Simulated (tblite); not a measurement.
# GFN2-xTB run of C3H9Si− (SMILES CC[SiH-]C)

What is the vertical singlet–triplet gap of C3H9Si− at GFN2-xTB? 

The results are computed with tblite 0.8.0.

### 1 Starting point

The species is C3H9Si− (13 atoms), meant as a singlet with charge -1. SMILES: `CC[SiH-]C`. The shape is that of a GFN2-xTB optimisation. This is one conformer, not always the lowest.

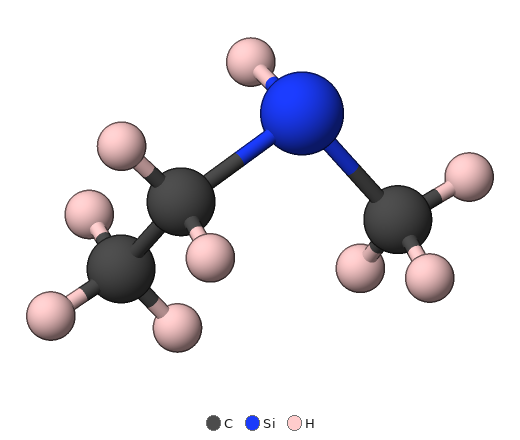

The structure, seen from a chosen angle (carbon dark grey, silicon blue, hydrogen pink).

### 2 Energy and forces at GFN2-xTB

Input file job.py:

```python
import json
import numpy as np
from ase import Atom, Atoms
from tblite.ase import TBLite
from ase.units import kcal, mol as mol_
from ase.units import Debye

system = Atoms([
    Atom("C", (-0.869440, 1.322620, -0.214210)),
    Atom("C", (-0.305640, 0.638870, 1.022100)),
    Atom("Si", (1.228930, -0.474800, 0.724660)),
    Atom("C", (0.603720, -1.747220, -0.559180)),
    Atom("H", (-1.203800, 0.579700, -0.940280)),
    Atom("H", (-1.726510, 1.973480, 0.012550)),
    Atom("H", (-0.101890, 1.937360, -0.688320)),
    Atom("H", (-1.099910, 0.048670, 1.495390)),
    Atom("H", (-0.024390, 1.406320, 1.754250)),
    Atom("H", (2.045510, 0.418580, -0.142880)),
    Atom("H", (1.421780, -2.419310, -0.827030)),
    Atom("H", (-0.192930, -2.367250, -0.142800)),
    Atom("H", (0.224590, -1.317000, -1.494260)),
])
start = system.get_positions()

system.calc = TBLite(
    method="GFN2-xTB",
    charge=-1,
    multiplicity=1,
    accuracy=0.1,
    spin_polarization=1.0,
    verbosity=0,
)
print(f"Potential energy: {system.get_potential_energy() / (kcal / mol_):.6f} kcal/mol")
print(f"Dipole: {np.linalg.norm(system.get_dipole_moment()) / Debye:.4f} D")
for a, q in zip(system, system.get_charges()):
    print(f"{a.symbol}{a.index + 1} {q:+.4f}")
print("Forces (eV/angstrom):")
for a, F in zip(system, system.get_forces()):
    print(f"{a.symbol:<2} {F[0]:11.6f} {F[1]:11.6f} {F[2]:11.6f}")
json.dump(dict(energy=system.get_potential_energy(), forces=system.get_forces().tolist(), dipole=system.get_dipole_moment().tolist(), charges=system.get_charges().tolist(),
               symbols=system.get_chemical_symbols(), start=start.tolist(), final=system.positions.tolist()), open("results.json", "w"))
```

On the command line:

```sh
$ python job.py
```

What it wrote:

```text
Potential energy: -8057.440800 kcal/mol
Dipole: 6.4210 D
C1 -0.0472
C2 -0.1088
Si3 -0.0223
C4 -0.1252
H5 -0.0131
H6 -0.0499
H7 -0.0135
H8 -0.0789
H9 -0.0878
H10 -0.2130
H11 -0.0890
H12 -0.0802
H13 -0.0711
Forces (eV/angstrom):
C    -0.003657   -0.003602   -0.002873
C     0.009695   -0.005608    0.001320
Si   -0.012069   -0.003798   -0.002497
C     0.004665    0.007223    0.002854
H     0.000594    0.000354   -0.000169
H    -0.001142    0.000299    0.001190
H     0.001680    0.001596   -0.002535
H    -0.000375    0.001080   -0.000347
H     0.000338    0.001109    0.000196
H     0.002388    0.000372    0.000007
H    -0.001337    0.001893   -0.000696
H     0.000003   -0.001275   -0.000528
H    -0.000783    0.000358    0.004076
```

It took 0.18 s on 1 thread of Arm Neoverse V1, shared host.

### 3 The triplet at the same level

Input file calc.py:

```python
import json
import numpy as np
from tblite.interface import Calculator

symbols = ["C", "C", "Si", "C", "H", "H", "H", "H", "H", "H", "H", "H", "H"]
numbers = np.array([6, 6, 14, 6, 1, 1, 1, 1, 1, 1, 1, 1, 1])
positions = np.array([
    [-0.869440, 1.322620, -0.214210],
    [-0.305640, 0.638870, 1.022100],
    [1.228930, -0.474800, 0.724660],
    [0.603720, -1.747220, -0.559180],
    [-1.203800, 0.579700, -0.940280],
    [-1.726510, 1.973480, 0.012550],
    [-0.101890, 1.937360, -0.688320],
    [-1.099910, 0.048670, 1.495390],
    [-0.024390, 1.406320, 1.754250],
    [2.045510, 0.418580, -0.142880],
    [1.421780, -2.419310, -0.827030],
    [-0.192930, -2.367250, -0.142800],
    [0.224590, -1.317000, -1.494260],
]) / 0.5291772  # angstrom to bohr

xtb = Calculator("GFN2-xTB", numbers, positions, charge=-1, uhf=2)
xtb.set("verbosity", 0)
xtb.set("accuracy", 0.1)
xtb.add("spin-polarization", 1.0)
wfn = xtb.singlepoint()

print(f"Energy: {wfn.get('energy') * 27.211386:.8f} eV")
eps = np.atleast_2d(wfn.get("orbital-energies")) * 27.211386
occ = np.atleast_2d(wfn.get("orbital-occupations"))
filled = occ.sum(axis=0) if eps.shape[0] == 1 else occ[0]
homo = np.nonzero(filled > 0.5)[0].max()
print("  MO   occupation   energy/eV")
for i in range(max(0, homo - 4), min(eps.shape[1], homo + 5)):
    print(f"{i + 1:4d} {filled[i]:10.4f} {eps[0, i]:12.4f}")
mu = wfn.get("dipole") * 2.541746
print(f"Dipole moment: {np.linalg.norm(mu):.4f} D, components " + " ".join(f"{c:.4f}" for c in mu))
q = wfn.get("charges")
g = wfn.get("gradient")
print("atom     charge      dE/dx        dE/dy        dE/dz   (Eh/bohr)")
for i, s in enumerate(symbols):
    print(f"{s:<2}{i + 1:<3} {q[i]:9.4f} {g[i, 0]:12.7f} {g[i, 1]:12.7f} {g[i, 2]:12.7f}")
print(f"gradient norm {np.linalg.norm(g):.6f} Eh/bohr")
out = {k: np.asarray(wfn.get(k)).tolist() for k in ("energy", "gradient", "charges", "dipole", "orbital-energies", "orbital-occupations")}
out.update(symbols=symbols, positions=(positions * 0.529177210903).tolist())
json.dump(out, open("results.json", "w"))
```

On the command line:

```sh
$ python calc.py
```

What it wrote:

```text
Energy: -346.37437374 eV
  MO   occupation   energy/eV
  10     1.0000      -6.8640
  11     1.0000      -4.9748
  12     1.0000      -4.5879
  13     1.0000      -2.1413
  14     1.0000       1.2587
  15     0.0000       2.0342
  16     0.0000       4.7467
  17     0.0000       5.2423
  18     0.0000       6.2407
Dipole moment: 5.7985 D, components -4.3750 2.3568 -2.9880
atom     charge      dE/dx        dE/dy        dE/dz   (Eh/bohr)
C 1     -0.0476   -0.0011640   -0.0002874   -0.0001587
C 2     -0.1234    0.0033999   -0.0097885   -0.0063089
Si3     -0.0016    0.0130067    0.0279583   -0.0213885
C 4     -0.1342   -0.0054789    0.0091758    0.0019177
H 5     -0.0192   -0.0004242    0.0004375   -0.0001881
H 6     -0.0502   -0.0005284   -0.0000200    0.0000103
H 7     -0.0211   -0.0008153   -0.0000541    0.0003825
H 8     -0.0636    0.0007463   -0.0024682    0.0009944
H 9     -0.1020    0.0012061   -0.0031569   -0.0015086
H 10    -0.1748   -0.0065378   -0.0207170    0.0231385
H 11    -0.1021    0.0002821    0.0018039    0.0023477
H 12    -0.0706   -0.0006538   -0.0000928    0.0027723
H 13    -0.0896   -0.0030386   -0.0027905   -0.0020105
gradient norm 0.052374 Eh/bohr
```

It took 0.14 s on 1 thread of Arm Neoverse V1, shared host.

### 4 Outcome

At GFN2-xTB:

| quantity | value |
| --- | --- |
| singlet: total energy | -12.84035 Eh |
| singlet: largest force on an atom | 0.013 eV/Å |
| triplet: total energy | -12.72902 Eh |
| triplet: HOMO energy (α spin) | 1.26 eV |
| triplet: LUMO energy (α spin) | 2.03 eV |
| triplet: largest force on an atom | 1.930 eV/Å |
| vertical energy of the triplet above the singlet | 3.029 eV |

**Reading.** At this shape the triplet lies 3.03 eV (292 kJ/mol) above the singlet. Mulliken charges (singlet) run from -0.21 on H10 to -0.01 on H5. Mulliken charges (triplet) run from -0.17 on H10 to -0.00 on Si3. The HOMO (triplet) lies at positive energy, 1.26 eV: the electron is unbound at this level or held by a compact basis; values depend on the basis.
